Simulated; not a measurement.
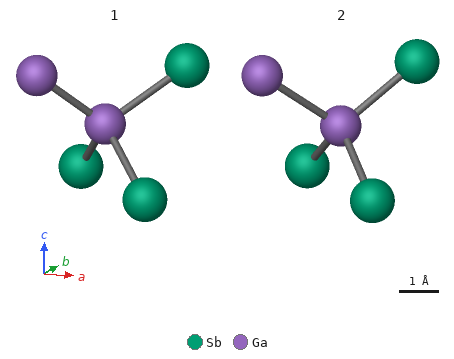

Two geometries of a defect cell of composition Sb32Ga32, drawn at one scale. One is the start of a relaxation, the other its converged end. Style: ball-and-stick. Shown: the atoms within 4.2 Å of the atom that moves most (axes of the cell of the calculation (origin shifted)), slightly off an axis.

Computed with DFT, PBEsol, PAW, plane waves. Settings: plane-wave cutoff 420 eV; k-point mesh 1 × 1 × 1; mesh shifted by (0.25, 0.25, 0.25); collinear spin; atoms relaxed in a fixed cell; force threshold 0.03 eV/Å; at most 80 steps.

Q: Which one is relaxed?

A: Structure 1 is the relaxed one. The atom that moves furthest is a Ga atom (0.27 Å along [−2 −3 1]). Largest moves by element: Ga 0.27 Å, Sb 0.24 Å. The cell stays as it was. Near-neighbour distances that change, for instance: Ga–Ga 2.711 → 2.412 Å, Ga–Sb 2.599 → 2.670 Å, Ga–Sb 2.626 → 2.677 Å, Ga–Sb 2.682 → 2.670 Å. Bond angles that change, for instance: Sb–Ga–Sb 111.7° → 103.2°, Sb–Ga–Ga 107.5° → 115.2°, Sb–Ga–Ga 109.0° → 115.0°. Over 5 geometry steps the energy falls by 1.992 eV per cell of the calculation. The largest force component goes from 1.6 to 0.023 eV/Å. The program noted that the starting moments weren't kept.

The PBEsol relaxation behind this (64 atoms in its input) took 9.2 s of wall time on one NVIDIA GB200 GPU, with 8 threads of Arm Neoverse V2. Launch command: `dft run in.yaml --threads 8 --pin off --max-ram 118750MiB --runs-dir r --events-out ev --progress --plain --backend cuda --devices 0, --max-vram 170GiB`. The host was shared, so the time is rough. The program was a development build.
